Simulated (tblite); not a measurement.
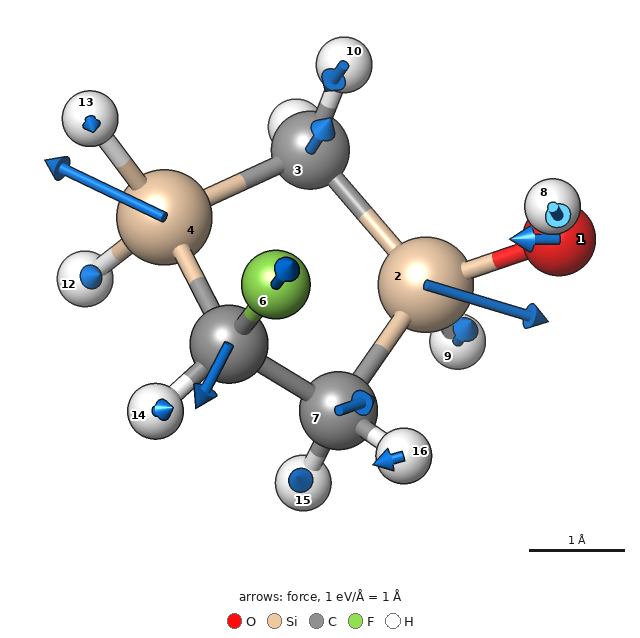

Starting geometry of C₃H₉FOSi₂ with the computed forces as blue arrows. The picture is a ball-and-stick view, seen at a tilt.

All numbers below come from GFN2-xTB geometry optimisation, gas phase in tblite. 

> Is this structure relaxed? If not, where do the atoms go?

It isn't relaxed: the largest force vector, on a Si atom, is 1.61 eV/Å. The final displacements have little in common with the starting forces (cosine between the two patterns 0.13). An H atom moves most after the best rigid fit: 0.71 Å. Largest moves by element: H 0.71 Å, O 0.44 Å, C 0.26 Å, F 0.24 Å, Si 0.14 Å. Some distances before and after: C–Si 1.890 → 1.929 Å, H–Si 1.493 → 1.456 Å, C–F 1.376 → 1.406 Å, C–Si 1.879 → 1.903 Å. Bond angles that change, for instance: C–Si–C 106.5° → 98.4°, C–Si–H 107.8° → 115.3°, C–Si–H 109.0° → 116.4°. Among other motions, torsion angles change about C–Si by about 30°, C–Si by about 25°, C–Si by about 25°. The energy falls by 25.4 kJ/mol in 96 geometry steps. Cost: 1.1 s on 1 thread of Arm Neoverse N1 (shared host).
